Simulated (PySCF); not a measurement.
## C2H3GeO4 (charge −1): NMR shielding calculation

The run: NMR shielding calculation of C2H3GeO4, charge −1. Method and program: GIAO PBE0/pcSseg-1 NMR shielding, non-relativistic, gas phase (PySCF 2.14.0).

The geometry comes from this level: GFN2-xTB, MD frame at 800 fs, 300 K. It belongs to a series of runs on one base structure; here: MD frame at 800 fs, 300 K. Figures and captions count atoms from 1; the log counts them from 0 in places.

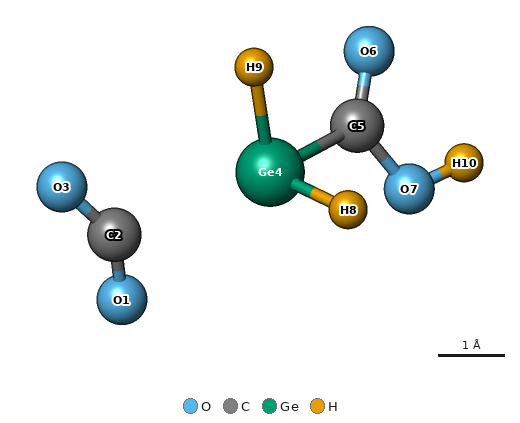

The input geometry (ball-and-stick view, seen at a tilt; atoms are numbered from 1 in the order of the input). Sticks mark near contacts.

### Input
```
{"job": {"kind": "nmr", "xc": "PBE0", "basis": "pcSseg-1", "pop": false}, "charge": -1, "multiplicity": 1}
O     -2.324200    -1.867800    -0.607300
C     -2.645200    -0.854800    -0.114800
O     -3.498700    -0.049000    -0.114200
Ge    -0.528300    -0.090600     1.134500
C      1.361600     0.481500     0.618700
O      1.792500     1.594100     0.419700
O      2.222400    -0.560200     0.557600
H     -0.012400    -0.739900     2.540900
H     -1.021200     1.550800     1.765100
H      3.164100    -0.237700     0.659500
```

The first line tells a small driver script what to run in PySCF; the rest is the geometry in Å.

Run on 1 CPU thread, shared host.

Command:
```bash
OMP_NUM_THREADS=1 python <driver script> task.json out
```

### The program's output
```
coarse grid: 45912 points
cycle   1  E = -2454.7107346147  dE =  3.691e-01  |g| = 1.516e+00  |ddm| = 3.107e+00
cycle   2  E = -2453.9451537577  dE =  7.656e-01  |g| = 2.500e+00  |ddm| = 2.278e+00
cycle   3  E = -2455.0150019757  dE = -1.070e+00  |g| = 4.103e-01  |ddm| = 1.741e+00
cycle   4  E = -2455.0416745519  dE = -2.667e-02  |g| = 1.766e-01  |ddm| = 3.300e-01
cycle   5  E = -2455.0467157641  dE = -5.041e-03  |g| = 4.837e-02  |ddm| = 1.242e-01
cycle   6  E = -2455.0471015480  dE = -3.858e-04  |g| = 1.709e-02  |ddm| = 3.658e-02
cycle   7  E = -2455.0471488512  dE = -4.730e-05  |g| = 5.640e-03  |ddm| = 1.332e-02
cycle   8  E = -2455.0471541363  dE = -5.285e-06  |g| = 2.040e-03  |ddm| = 4.523e-03
final grid: 96408 points
cycle   9  E = -2455.0471696456  dE =  2.169e-06  |g| = 4.056e-03  |ddm| = 3.653e-03
cycle  10  E = -2455.0471585561  dE =  1.109e-05  |g| = 8.777e-03  |ddm| = 7.239e-03
cycle  11  E = -2455.0471725267  dE = -1.397e-05  |g| = 7.458e-04  |ddm| = 5.078e-03
cycle  12  E = -2455.0471726233  dE = -9.657e-08  |g| = 5.337e-05  |ddm| = 4.532e-04
cycle  13  E = -2455.0471726240  dE = -7.194e-10  |g| = 2.114e-05  |ddm| = 7.210e-05
```

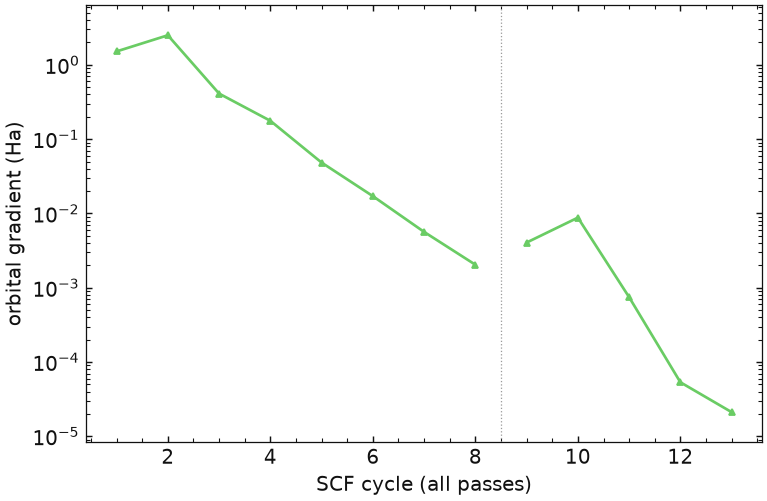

Convergence of the self-consistent field: orbital gradient against the SCF cycle. The dotted line marks the change from a coarse to the final integration grid. The first 8 cycles use a coarse grid, the final grid takes over at cycle 9, and the field converges after 13 cycles in all.

```
converged SCF energy = -2455.0471726240

GIAO shielding tensors (ppm)
atom      isotropic    diamagn.    paramagn.     s11        s22        s33       span
  0 O       32.842     403.431    -370.589    -26.337     36.561     88.301    114.638
  1 C       43.841     248.346    -204.505    -56.581    -44.568    232.673    289.253
  2 O       65.430     401.382    -335.951    -22.889     33.498    185.681    208.570
  3 Ge    1605.304    2755.283   -1149.979   1473.488   1612.307   1730.117    256.630
  4 C      -15.876     252.874    -268.750   -143.109     23.981     71.500    214.609
  5 O     -169.729     404.338    -574.067   -452.855   -239.098    182.765    635.620
  6 O       96.357     391.774    -295.418    -50.225     91.031    248.264    298.489
  7 H       26.368      28.047      -1.678     20.994     24.135     33.975     12.981
  8 H       25.659      27.323      -1.664     20.768     23.696     32.513     11.746
  9 H       25.971      30.361      -4.389     18.774     25.501     33.639     14.864
```

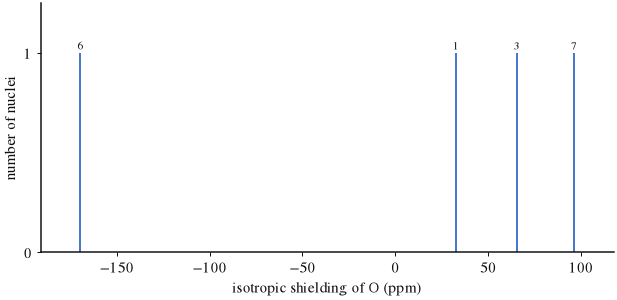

Isotropic shieldings of the oxygen nuclei in this fixed geometry, labelled by atom number; shielding grows to the right, so chemical shift grows to the left. The least shielded is O6 (−169.7 ppm), the most shielded O7 (96.4 ppm).

### Key numbers

- outcome: converged
- total energy: −2455.047173 hartree
- HOMO: −1.68 eV
- LUMO: 3.40 eV
- isotropic shielding, O: −169.7 to 96.4 ppm
- isotropic shielding, C: −15.9 to 43.8 ppm
- isotropic shielding, Ge: 1605.3 ppm
- isotropic shielding, H: 25.7 to 26.4 ppm
- wall time: 19 s
- peak memory: 0.86 GiB

Spin–orbit coupling is left out, which matters for the heavy atoms.

Hardware: one thread of AMD EPYC. The machine was shared with other jobs.
